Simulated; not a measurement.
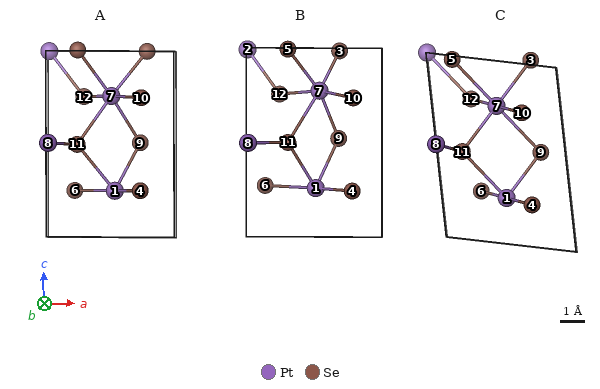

3 geometries from one relaxation of solid PtSe2 (built on the MgH2-136 type type), in shuffled order. Style: ball-and-stick. Shown: the cell of the calculation, along the b axis.

Case: shaken.

Level of theory: DFT, PBEsol, plane waves, PAW. Settings: plane-wave cutoff 420 eV; k-point mesh 4 × 4 × 2; occupations fermi dirac; smearing width 0.05 eV; no spin polarisation; cell and atoms relaxed; force threshold 0.01 eV/Å; at most 120 steps.

Q: Order the frames from highest to lowest energy.

A: B, A, C. They are steps 0, 7, 30, at +409 meV per atom, +54.8 meV per atom relative to the last. After 27 accepted moves (30 points after the start) the energy has fallen by 409 meV per atom. Largest force component: 7.5 eV/Å at the start, 0.0063 eV/Å at the end. The pressure goes from 7.69 to 0.01 GPa. The line search rejected the trial steps at points 11, 19 of the run. At 1 point the geometry stayed and the basis and grid were re-selected for the new cell (energy shift of 0.2 meV per atom at most each time). Se6 moves most relative to the cell: 0.98 Å along [3 1 0]. By element the largest moves are Se 0.98 Å, Pt 0.25 Å. The volume changes by −6.8 %, with a 5.679 → 5.466 Å (−3.8 %), b 5.703 → 5.771 Å (+1.2 %), c 7.899 → 7.749 Å (−1.9 %), α 89.5° → 90.0°, β 90.2° → 102.9°, γ 90.9° → 90.0°. Near-neighbour distances that change, for instance: Se9–Se11 4.241 → 2.579 Å, Se4–Se6 4.164 → 2.578 Å, Se3–Se5 4.070 → 2.579 Å, Se10–Se12 3.584 → 2.578 Å. Among the angles between lasting bonds that change: Pt7–Se12–Pt8 132.5° → 112.9°, Pt7–Se11–Pt8 130.7° → 112.9°, Pt2–Se6–Pt8 113.1° → 95.6°. The space group (tolerance 0.01 Å) goes from P1 (No. 1) to P2_1/c (No. 14).

Limits of the set-up: the k-point mesh is coarse for a cell with partly filled bands.

Cost: the PBEsol relaxation behind this (12 atoms in its input) took 4.6 min (wall time) on one NVIDIA H100 GPU, with 2 threads of AMD EPYC 7R13 (Zen 3). The host was shared, and the program was a development build.
